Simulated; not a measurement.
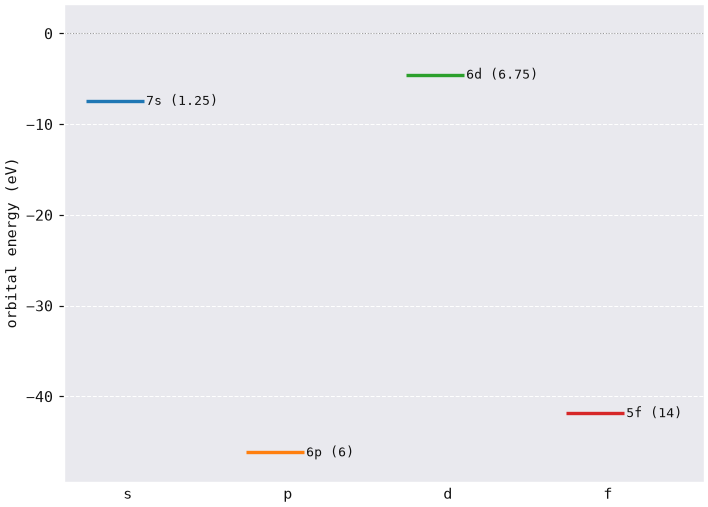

**Figure 1.** The outer levels are drawn by angular momentum (occupations in brackets). The highest occupied level is 6d at −4.56 eV. The highest 3 occupied levels, from the top down, are 6d (−4.56 eV), 7s (−7.45 eV), 5f (−41.9 eV).

Run report: Hs, atomic calculation

Atomic hassium (Hs) in the configuration [Rn] 5f14 6d6.75 7s1.25. Computed at this level: scalar-relativistic Kohn-Sham, PBE, spin-unpolarised, spherical densities, point nucleus (the in-house radial solver).

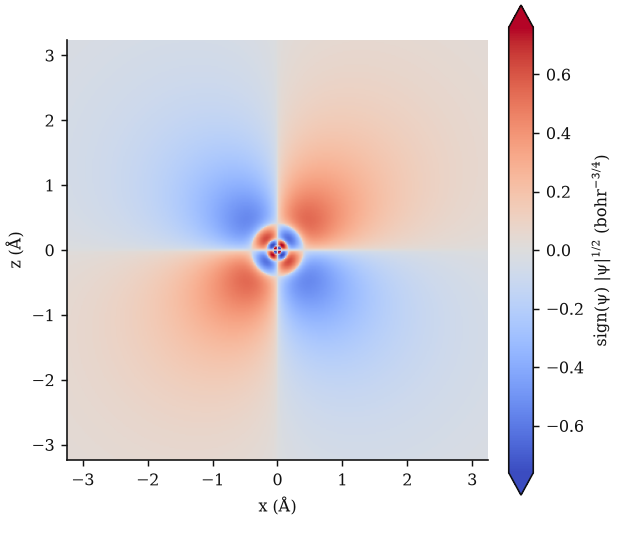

**Figure 2.** The 6d(xz) orbital. The radial function comes from the spherical calculation and is multiplied by a real spherical harmonic; the overall sign is chosen so that the largest lobe of P(r) is positive; at the scalar-relativistic level it is the large component. In the xz plane through the nucleus, the colour gives the signed square root of ψ. (1 bohr = 0.529 Å.) It has the nodal planes xy and yz and 3 radial nodes, at r = 0.125, 0.320 and 0.768 bohr. The outermost maximum of P² lies at 1.61 bohr, ⟨r⟩ = 2.13 bohr, 90 % of the charge lies within 3.36 bohr, and the eigenvalue is −4.56 eV, with 6.75 electrons in the shell.

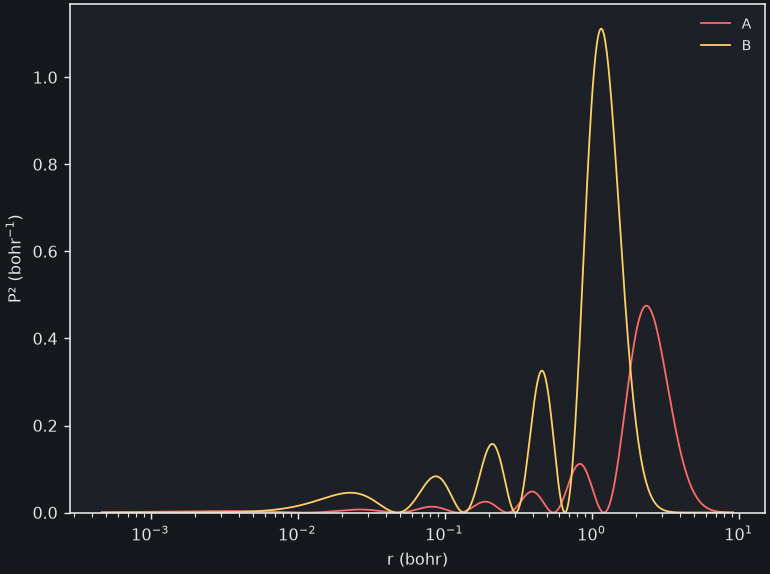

**Figure 3.** The radial probability densities P² of 6p and 7s. A is 7s; B is 6p. 6p: outer maximum at 1.16 bohr, ⟨r⟩ = 1.30 bohr, 4 nodes, eigenvalue −46.2 eV; 7s: outer maximum at 2.36 bohr, ⟨r⟩ = 2.80 bohr, 6 nodes, eigenvalue −7.45 eV.

These pictures come from the run below.

## Input file
```
Z 108
configuration [Rn] 5f14 6d6.75 7s1.25
relativity scalar-relativistic
functional pbe,pbe
spin unpolarised
nucleus point
c 137.035999084
```

Energies in input and log are in hartree, lengths in bohr.

## Log
```
1s      1   2.0000       -6437.04036103
2s      1   2.0000       -1287.28871678
2p      1   6.0000        -985.66930723
3s      1   2.0000        -341.06430671
3p      1   6.0000        -260.29139703
3d      1  10.0000        -208.61343858
4s      1   2.0000         -95.15571725
4p      1   6.0000         -69.04336604
4d      1  10.0000         -49.35676749
4f      1  14.0000         -30.51814521
5s      1   2.0000         -23.56465370
5p      1   6.0000         -15.00371434
5d      1  10.0000          -7.97891113
5f      1  14.0000          -1.53870949
6s      1   2.0000          -3.84274397
6p      1   6.0000          -1.69754158
6d      1   6.7500          -0.16770738
7s      1   1.2500          -0.27391239
Etot -42624.88955413465
Ekin 55473.43608335563
Encl -112806.57173547907
Eh 15346.03752161338
Exc -637.7914236245917
err 1.4672253346379694e-09
it 15
```

## Orbitals

| orbital | occupation | energy (eV) | ⟨r⟩ (bohr) | outer maximum (bohr) |
| --- | --- | --- | --- | --- |
| 1s | 2 | −175160.8 | 0.01044 | 0.00574 |
| 2s | 2 | −35028.9 | 0.04386 | 0.0366 |
| 2p | 6 | −26821.4 | 0.04359 | 0.0335 |
| 3s | 2 | −9280.8 | 0.1142 | 0.106 |
| 3p | 6 | −7082.9 | 0.1232 | 0.113 |
| 3d | 10 | −5676.7 | 0.1133 | 0.0936 |
| 4s | 2 | −2589.3 | 0.2441 | 0.234 |
| 4p | 6 | −1878.8 | 0.2720 | 0.260 |
| 4d | 10 | −1343.1 | 0.2808 | 0.262 |
| 4f | 14 | −830.441 | 0.2679 | 0.222 |
| 5s | 2 | −641.227 | 0.4860 | 0.469 |
| 5p | 6 | −408.272 | 0.5602 | 0.535 |
| 5d | 10 | −217.117 | 0.6369 | 0.590 |
| 6s | 2 | −104.566 | 1.022 | 0.950 |
| 6p | 6 | −46.192 | 1.297 | 1.16 |
| 5f | 14 | −41.870 | 0.8020 | 0.670 |
| 7s | 1.25 | −7.454 | 2.804 | 2.36 |
| 6d | 6.75 | −4.564 | 2.134 | 1.61 |

## Summary

- outcome: converged
- total energy: −42624.8896 hartree
- kinetic energy: 55473.4361 hartree
- electron–nucleus energy: −112806.5717 hartree
- Hartree energy: 15346.0375 hartree
- exchange–correlation energy: −637.791424 hartree
- radius at density 0.001 e/bohr³: 4.62 bohr
- SCF iterations: 15
- hardware: 1 CPU thread, shared host

Timing: the run behind this needed 0.16 s of wall time on one thread (processor not recorded).
